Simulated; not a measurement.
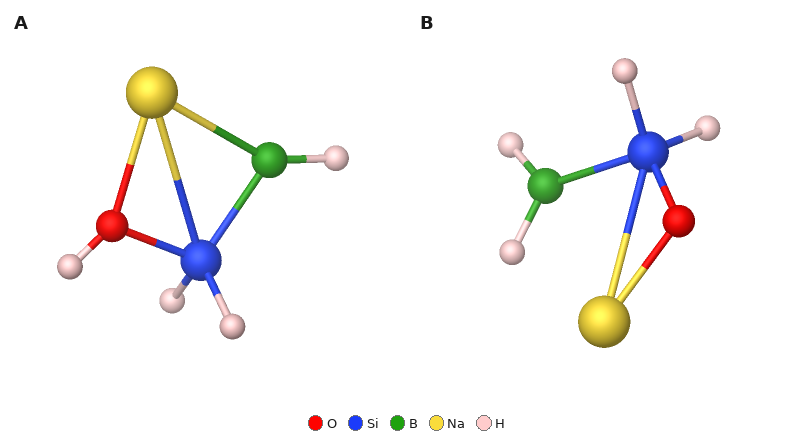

2 stationary structures of one formula. Geometries: PBE0-D4/def2-TZVP. Electronic energies: RHF-CCSD(T) (frozen core)/def2-TZVPP, without zero-point energy. No frequency run is at hand to confirm each as a minimum. Each is one conformer, not always the lowest.

### Which structure is the most stable?

B is lowest (Cs); A lies 117.3 kJ/mol above it.

Give E(B) − E(A) in kJ/mol at these levels too: B3LYP-D4/def2-TZVPP; r2SCAN-D4/def2-TZVPP; PBE-D4/def2-TZVPP; PBE0-D4/def2-TZVP; PBE0-D4/def2-TZVPP; RHF-CCSD(T) (frozen core)/def2-TZVPP; ωB97M-V/def2-TZVPP.

| level | E(B) − E(A) (kJ/mol) |
| --- | --- |
| B3LYP-D4/def2-TZVPP | −120.0 |
| r2SCAN-D4/def2-TZVPP | −125.7 |
| PBE-D4/def2-TZVPP | −108.4 |
| PBE0-D4/def2-TZVP | −115.2 |
| PBE0-D4/def2-TZVPP | −112.0 |
| RHF-CCSD(T) (frozen core)/def2-TZVPP | −117.3 |
| ωB97M-V/def2-TZVPP | −117.0 |

Time and hardware: 14 timed runs behind this (inputs of 8 atoms) took 0.9 to 25 s of wall time each (median 1.8 s), on 2 threads of AMD EPYC 9B45. The hosts were shared, and the program was a development build.
